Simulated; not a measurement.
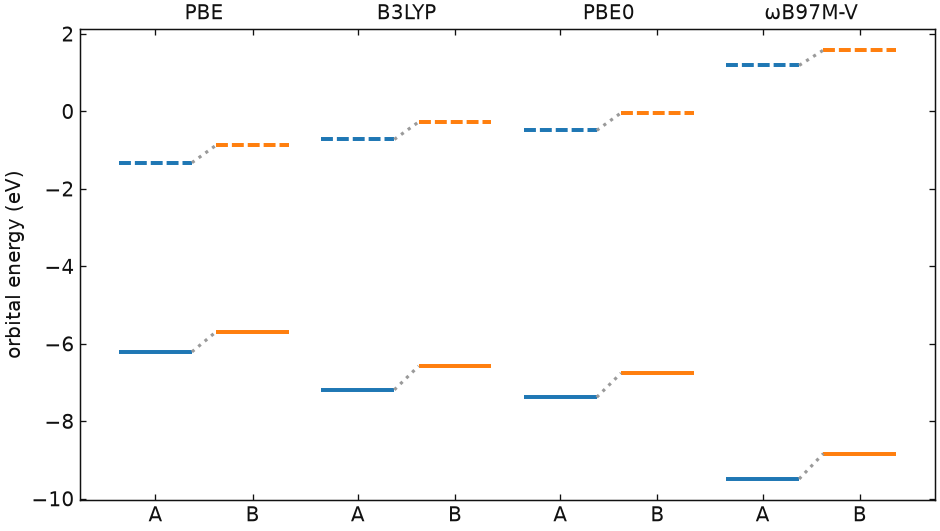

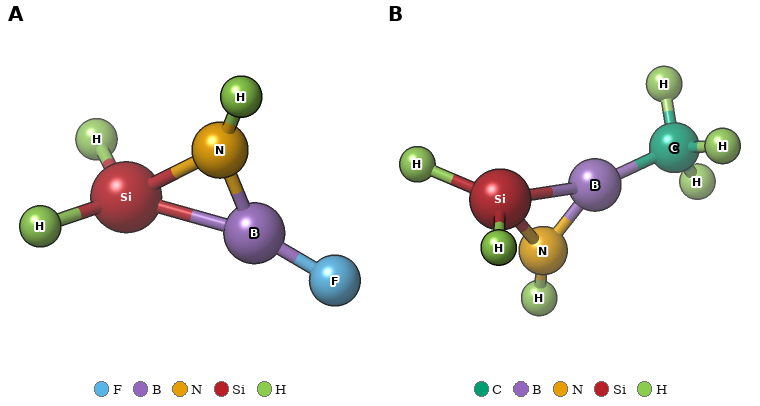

One change: A, BSiNH₃F (SMILES FB1N[SiH2]1), becomes B, CH₆BNSi (SMILES CB1N[SiH2]1). F on B is replaced by CH₃. HOMO (solid) and LUMO (dashed) computed in def2-TZVPP at PBE0-D4/def2-TZVP geometries, both minima by their frequencies, gas phase. Empty levels above zero depend strongly on the basis.

Question: What does the change do to HOMO and LUMO?

Answer: PBE: the HOMO rises by 0.52 eV, the LUMO rises by 0.45 eV, and the separation goes from 4.88 to 4.81 eV. B3LYP: the HOMO rises by 0.61 eV, the LUMO rises by 0.45 eV, and the separation goes from 6.47 to 6.30 eV. PBE0: the HOMO rises by 0.62 eV, the LUMO rises by 0.45 eV, and the separation goes from 6.89 to 6.72 eV. ωB97M-V: the HOMO rises by 0.66 eV, the LUMO rises by 0.40 eV, and the separation goes from 10.68 to 10.42 eV.

Question: Do the functionals agree on the effect?

Answer: They agree on the direction for both levels; the HOMO shift lies between 0.52 and 0.66 eV and the LUMO shift between 0.40 and 0.45 eV, while the separations themselves differ by up to 5.8 eV between functionals.
